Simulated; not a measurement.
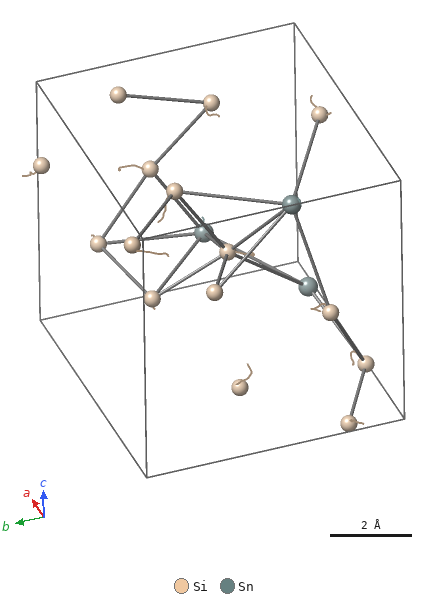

Molecular dynamics of an amorphous cell of composition Si5Sn (18 atoms in the cell), 72 fs long. Lines trace each atom's path, in the colour of its element; spheres stand at the starting positions. Seen from a free direction in the simulation cell.

Method: DFT PBE, scalar-relativistic, plane waves, PAW. Settings: plane-wave cutoff 320 eV; k-point mesh 1 × 1 × 1; Fermi-Dirac smearing 0.259 eV; volume 0.96 times that of the reference cell; set temperature 3000 K; time step 3 fs.

Input file:
```yaml
crystal:
  lattice:
    - [7.520395, -0.085267, -0.025175]
    - [-0.085267, 6.925834, 0.049583]
    - [-0.025175, 0.049583, 7.217339]
  atoms:
    - { symbol: Si, position: [0.5435107941, 0.4542495122, 0.4530242161] }
    - { symbol: Si, position: [0.2623282757, 0.6204445403, 0.510142163] }
    - { symbol: Si, position: [0.2486838061, 0.5343764558, 0.0993815177] }
    - { symbol: Si, position: [0.8577811551, 0.7415896047, 0.9744909444] }
    - { symbol: Si, position: [0.8171253496, 0.3987024141, 0.883791131] }
    - { symbol: Si, position: [0.210591853, 0.1942828877, 0.3548145295] }
    - { symbol: Si, position: [0.705475704, 0.0256326503, 0.8157115033] }
    - { symbol: Si, position: [0.9135986699, 0.8051249984, 0.3288077513] }
    - { symbol: Si, position: [0.9665149261, 0.9990201418, 0.6698903795] }
    - { symbol: Si, position: [0.0238950562, 0.2056305737, 0.016071175] }
    - { symbol: Si, position: [0.5884228401, 0.7310819155, 0.2953223557] }
    - { symbol: Si, position: [0.2702766218, 0.0375037928, 0.0616925624] }
    - { symbol: Si, position: [0.8880081795, 0.6106165284, 0.61133974] }
    - { symbol: Si, position: [0.2999774753, 0.9207348633, 0.7582337001] }
    - { symbol: Si, position: [0.5433839062, 0.6557705686, 0.7572751011] }
    - { symbol: Sn, position: [0.8537142966, 0.4204772264, 0.3203869133] }
    - { symbol: Sn, position: [0.6278753575, 0.1119409086, 0.1679548332] }
    - { symbol: Sn, position: [0.3608816693, 0.277694708, 0.7289816031] }
  symmetry: { detect: false }
basis:
  ecutwfc: 320
  xc_grid: 1
kpoints:
  mp_grid: { grid: [1, 1, 1], shift: [0.25, 0.25, 0.25] }
hamiltonian:
  xc: pbe
scf:
  occupations: { method: fermi_dirac, width: 0.2585 }
  lower_state_search: "off"
  convergence: { dr2_threshold: 1.0e-05 }
output:
  forces: true
  stress: true
md:
  timestep: 3.0
  n_steps: 24
  ensemble: nvt_langevin
  friction: 0.03
  temperature: 3000.0
  initial_velocities: maxwell_boltzmann
  seed: 62278
```

Run as
```bash
dft run input.yaml --threads 2 --pin off --max-ram 5120MiB --backend cpu --events-out ev --progress --plain --runs-dir out
```

Q: Describe the motion.

A: Root-mean-square distances from the starting positions over the second half, with the common drift of all atoms taken out: Si 0.50 Å, Sn 0.25 Å. The run lasts only 72 fs, too short to tell vibration from diffusion.

Limits of the set-up: the cutoff lies below the recommended one; the periodic images lie only 6.9 Å apart, so the values are limited by the cell's size.

The run took 2.6 min on 2 threads of AMD EPYC (Zen 3), with other jobs on the host, peak memory 0.43 GiB.
